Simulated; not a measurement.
## Run report: NaTb$_{2}$Sc$_{2}$FeO$_{9}$, geometry relaxation (part 1 of 4)

The run: geometry relaxation of NaTb$_{2}$Sc$_{2}$FeO$_{9}$ (Cmmm, 15 atoms in the cell). Method and program: DFT PBE+U, scalar-relativistic, plane waves, PAW, Ueff = 6 eV on Tb f; Ueff = 4 eV on Fe d.

The structure was built on a prototype by a generator; it need not be a known phase. The run did not end well. It belongs to a series of runs on one base structure; here: volume 13.077 Å³/atom.

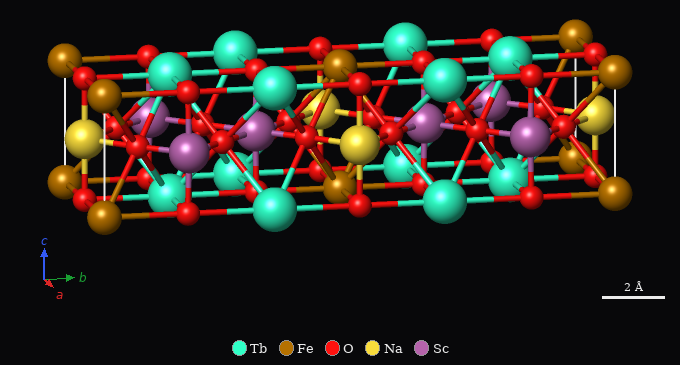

Figure 1. The input geometry (ball-and-stick view of the cell 2 times as large as that of the calculation, set on its symmetry axes, seen slightly off an axis).

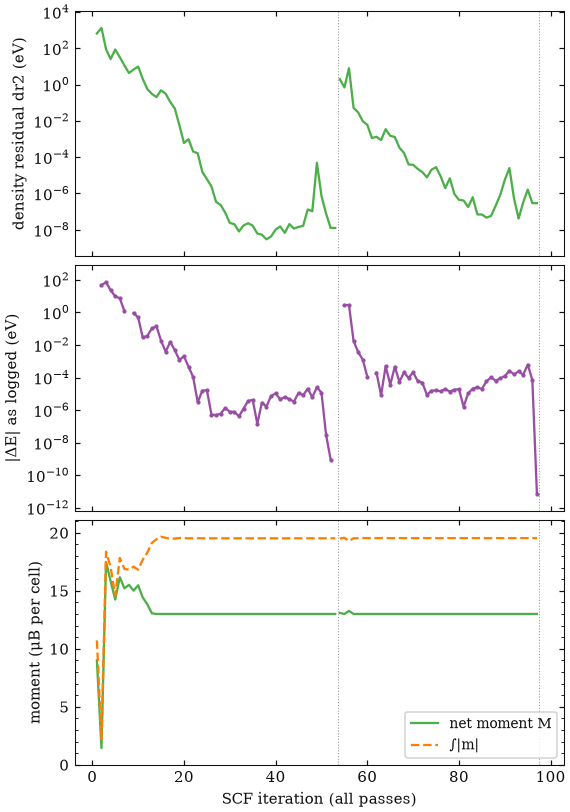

Figure 2. Convergence of the self-consistent field: density residual dr2, size of the energy change and magnetic moment against the SCF iteration. Dotted lines part the SCF passes that the log prints in full. The net moment goes from 9.0 to 13.0 μB per cell, with excursions between 1.4 and 17.5 on the way.

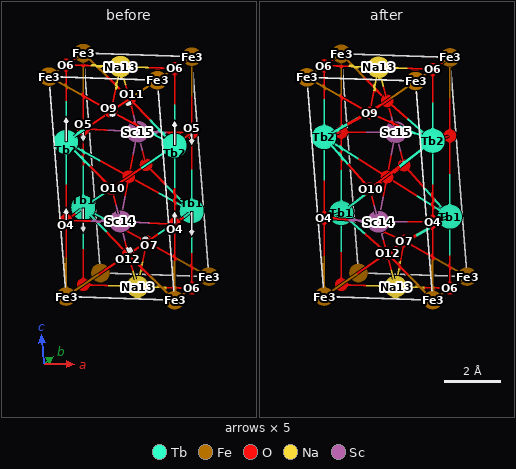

Figure 3. Before (left) and after (right) the relaxation, at one scale (ball-and-stick view of the reduced cell, seen slightly off an axis). The white arrows give the displacements (without the part carried along by the change of the cell), magnified 5 times. The run was cut off at its time limit before the relaxation converged, so the last structure is only a point on the way. The largest moves relative to the cell, 0.20 Å, are those of Tb1 and Tb2. By element the largest moves are Tb 0.20 Å, O 0.11 Å. Sc and Na and Fe stay in place. The drawn cell changes at constant volume: a 4.022 → 4.028 Å (+0.1 %), b 5.746 → 5.757 Å (+0.2 %), c 8.960 → 8.935 Å (−0.3 %). Among the contacts that change: Tb1–O6 2.827 → 2.623 Å, Tb1–O12 2.915 → 2.754 Å, Tb1–O10 2.848 → 2.950 Å, Fe3–O4 2.776 → 2.873 Å. Among the angles that change: Tb1–O4–Tb1 178.0° → 170.1°, Tb2–O11–Tb2 87.2° → 94.0°, O7–Sc14–O12 85.9° → 92.3°. The space group stays Cmmm (No. 65). After 1 geometry step the energy has fallen by 61.7 meV per atom. Largest force component: 1.7 eV/Å at the start, 0.98 eV/Å at the end. Pressure: 0.63 GPa at the start and −0.34 GPa at the end. (Atoms are counted from 1 in the order of the input.)

The input and output of the run follow.

The input:
```yaml
crystal:
  lattice:
    - [2.873234711, -8.4864120826, 0.0]
    - [2.873234711, 8.4864120826, 0.0]
    - [0.0, 0.0, 4.0221997323]
  atoms:
    - { symbol: Tb, position: [0.666585, 0.333415, 0.0], spin: 6.56 }
    - { symbol: Tb, position: [0.333415, 0.666585, 0.0], spin: 6.56 }
    - { symbol: Fe, position: [0.0, 0.0, 0.0], spin: 4.16 }
    - { symbol: O, position: [0.163563, 0.836437, 0.0] }
    - { symbol: O, position: [0.836437, 0.163563, 0.0] }
    - { symbol: O, position: [0.5, 0.5, 0.0] }
    - { symbol: O, position: [0.311468, 0.145898, 0.5] }
    - { symbol: O, position: [0.0, 0.5, 0.5] }
    - { symbol: O, position: [0.688532, 0.854102, 0.5] }
    - { symbol: O, position: [0.5, 0.0, 0.5] }
    - { symbol: O, position: [0.145898, 0.311468, 0.5] }
    - { symbol: O, position: [0.854102, 0.688532, 0.5] }
    - { symbol: Na, position: [0.5, 0.5, 0.5] }
    - { symbol: Sc, position: [0.165911, 0.834089, 0.5] }
    - { symbol: Sc, position: [0.834089, 0.165911, 0.5] }
basis:
  ecutwfc: 420
  ecutrho_ratio: 4
kpoints:
  mp_grid: { grid: [4, 4, 6] }
hamiltonian:
  xc: pbe
  hubbard:
    sites:
      - { species: Tb, l: f, u_eff: 6.0, starting_ns: start.occupation_matrices }
      - { species: Fe, l: d, u_eff: 4.0, starting_ns: start.occupation_matrices }
    ns_hold: { iters: 6 }
scf:
  occupations: { method: gaussian, width: 0.05 }
  lower_state_search: light
output:
  forces: true
  stress: true
  eigenvalues: true
  populations: true
magnetization:
  spin_polarized: true
relax:
  f_tol: 0.02
  max_steps: 40
  cell: { stress_tol: 0.2, fix: [volume] }
```

Command:
```bash
dft run input.yaml --threads 8 --pin off --max-ram 14336MiB --backend cpu --events-out ev --progress --plain --runs-dir out
```

Log:
```
Warning: crystal.symmetry: narrowed to the stabiliser of the occupation matrices — unitary ops 8 → 4; lowered by the specified shells (site 0, l: f), (site 1, l: f); largest admitted image defect 4.4e-16, smallest excluded 7.3e-1 — at a splitting's scale: the group the occupation matrices' own texture admits
Tb: projections on atomic orbitals take those of the free atom [Kr 4d10] 4f9 5s2 5p6 5d0 6s2, of charge +0.00 (hamiltonian.pseudopotentials.projection_atoms); the dataset's partial waves leave at most 4.5e-4 of an orbital's norm unspanned inside its sphere
Fe: projections on atomic orbitals take those of the free atom [Ne] 3s2 3p6 3d6 4s2, of charge +0.00 (hamiltonian.pseudopotentials.projection_atoms); the dataset's partial waves leave at most 1.1e-6 of an orbital's norm unspanned inside its sphere
O: projections on atomic orbitals take those of the free atom [He] 2s2 2p4, of charge +0.00 (hamiltonian.pseudopotentials.projection_atoms); the dataset's partial waves leave at most 1.9e-8 of an orbital's norm unspanned inside its sphere
Na: projections on atomic orbitals take those of the free atom [He] 2s2 2p6 3s1, of charge +0.00 (hamiltonian.pseudopotentials.projection_atoms); the dataset's partial waves leave at most 1.8e-8 of an orbital's norm unspanned inside its sphere
Sc: projections on atomic orbitals take those of the free atom [Ne] 3s2 3p6 3d1 4s2, of charge +0.00 (hamiltonian.pseudopotentials.projection_atoms); the dataset's partial waves leave at most 3.7e-7 of an orbital's norm unspanned inside its sphere
hamiltonian.hubbard.sites[].starting_ns: atoms 0, 1, 2 take their starting occupation matrices from start.occupation_matrices, whose run converged (SHA-256 )
Engine: dft, aarch64-unknown-linux-gnu
Pseudopotentials: kind: paw
Pseudopotential: Tb, paw, valence charge 19, recommended cutoff 420 eV (normal), Tb.paw
Pseudopotential: Fe, paw, valence charge 16, recommended cutoff 420 eV (normal), Fe.paw
Pseudopotential: O, paw, valence charge 6, recommended cutoff 420 eV (normal), O.paw
Pseudopotential: Na, paw, valence charge 9, recommended cutoff 420 eV (normal), Na.paw
Pseudopotential: Sc, paw, valence charge 11, recommended cutoff 420 eV (normal), Sc.paw
Functional definition: PBE
  parameter kappa = 0.804
  parameter beta = 0.06672455060314922
  exchange = pbe_x(kappa = kappa, mu = beta*pi^2/3)
  correlation = pbe_c(beta = beta)
Crystal: 15 atoms, lattice volume = 196.150 Å³
Basis set: ecut = 420 eV, 3849 PW (Γ), exchange–correlation on 120×120×54 points (8 copies of the dense FFT grid, shifted against one another)
Bands: 94, of which v1, the nominal top of the filled ones, is band 70 counted from 1 (69 counted from 0)
Symmetry: 4 space group operations
k-points: 28 of 96 (time reversal used)
Non-local potential: Tb, projectors of the file, l = 0: 3, l = 1: 2, l = 2: 2, l = 3: 3
Non-local potential: Fe, projectors of the file, l = 0: 3, l = 1: 2, l = 2: 3, l = 3: 1
Non-local potential: O, projectors of the file, l = 0: 2, l = 1: 2, l = 2: 1
Non-local potential: Na, projectors of the file, l = 0: 3, l = 1: 2, l = 2: 1
Non-local potential: Sc, projectors of the file, l = 0: 3, l = 1: 2, l = 2: 3, l = 3: 1
PAW form: soft (Blöchl's): semilocal exchange-correlation on the pseudo side does not see the compensation charge
PAW one-centre angular grid: Tb, 590 points (default); XC on 64 Gauss nodes
PAW one-centre angular grid: Fe, 590 points (default); XC on 64 Gauss nodes
PAW one-centre angular grid: O, 110 points (default); XC on 64 Gauss nodes
PAW one-centre angular grid: Na, 110 points (default); XC on 64 Gauss nodes
PAW one-centre angular grid: Sc, 590 points (default); XC on 64 Gauss nodes
Initial density: superposition of atomic densities (chi_scale 0.1, normalization cell, long waves kept (reshape's long-wave potential 0.62 eV rms))
Starting moments: Σ|m| = 17.28 μB on 3 of 15 sites
Initial wavefunctions: pseudopotential atomic-orbital guess
Functional: x = pbe(κ = 0.804, μ = 0.2195149727645171), c = pbe(β = 0.06672455060314922)
```

The PBE+U fixed-volume relaxation behind this (15 atoms in its input) was stopped at its time limit after 11 min of wall time on 8 threads of Arm Neoverse N1, with a peak memory of 3.5 GiB. The host was shared with other jobs. The program was a development build.
